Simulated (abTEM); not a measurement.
# How LiAl₃ diffracts electrons along [001]

LiAl₃ (space group Pm3̄m, No. 221); a = 4.029 Å. A parallel beam of 300 keV electrons enters along [001]; the intensities behind ever thicker crystals come from a multislice simulation (abTEM), averaged over 3 snapshots of vibrating atoms. Each diffracted beam stands for itself alone; its equivalents by symmetry are as strong.

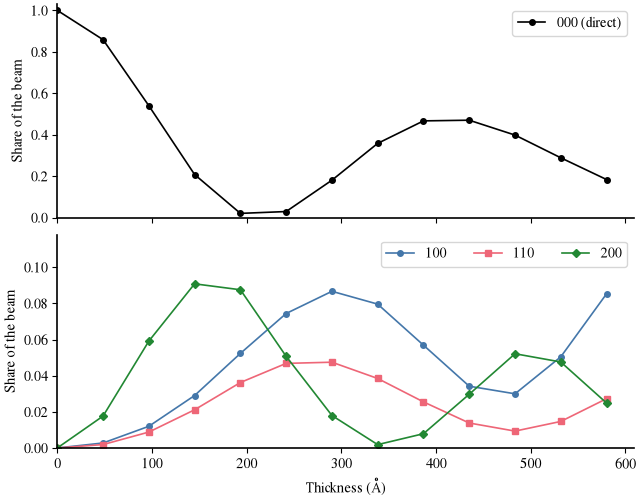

The direct beam falls to 2 % near 193 Å and is back at 47 % near 435 Å. Electrons scatter so strongly that those in the diffracted beams are scattered back again; in thick crystals intensity swings to and fro between the beams. The strongest diffracted beam, 200, reaches 9.1 % at 145 Å. The potential includes the change by bonding. With free atoms instead, the largest difference among the thicknesses shown is on 000 at 580 Å: 21.6 instead of 18.3 %. Whether LiAl₃ takes this structure at room conditions isn't tested here.

Run time: 58 s on 1 thread of Arm Neoverse N1, shared host (abTEM, diffraction pattern, LiAl3).
